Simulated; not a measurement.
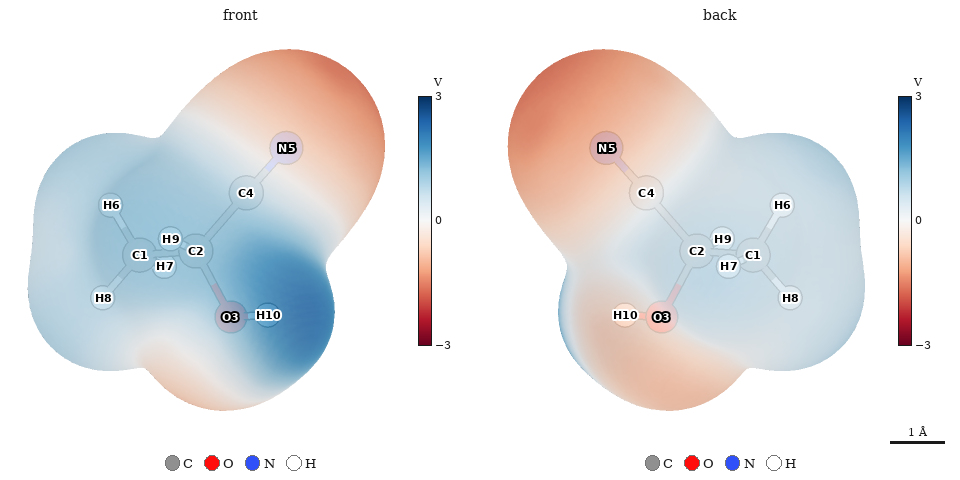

*C3H5NO. The molecular electrostatic potential painted on the density surface at 0.001 e/bohr³, seen from the front and from behind; the colour scale runs from red (negative) to blue (positive).*

Geometry: PBE0-D4/def2-TZVP.

Computed with RKS PBE0-D4/def2-TZVPP.

```yaml
atoms:
  - { symbol: C, position_ang: [-0.8178, -0.8361, 0.2116] }
  - { symbol: C, position_ang: [0.2881, 0.1988, 0.2386] }
  - { symbol: O, position_ang: [1.4961, -0.4469, -0.0862] }
  - { symbol: C, position_ang: [0.0072, 1.2984, -0.7001] }
  - { symbol: N, position_ang: [-0.1895, 2.1677, -1.4261] }
  - { symbol: H, position_ang: [-1.7751, -0.3821, 0.4696] }
  - { symbol: H, position_ang: [-0.8898, -1.2797, -0.7817] }
  - { symbol: H, position_ang: [-0.5855, -1.6190, 0.9339] }
  - { symbol: H, position_ang: [0.3411, 0.6487, 1.2401] }
  - { symbol: H, position_ang: [2.2083, 0.1992, -0.0967] }
```

Describe the electrostatic potential map.

The most negative region (about −1.5 V) lies over N5, the most positive (about +2.2 V) over H10. N5 is a likely acceptor of a hydrogen bond.

The PBE0-D4/def2-TZVPP single point behind this (10 atoms in its input) took 3.4 s on 2 threads of Arm Neoverse V1. Launch command: `dft run in.yaml --threads 2 --pin off --events-out ev --progress --plain --max-ram 4352MiB`. The host was shared, and the program was a development build.
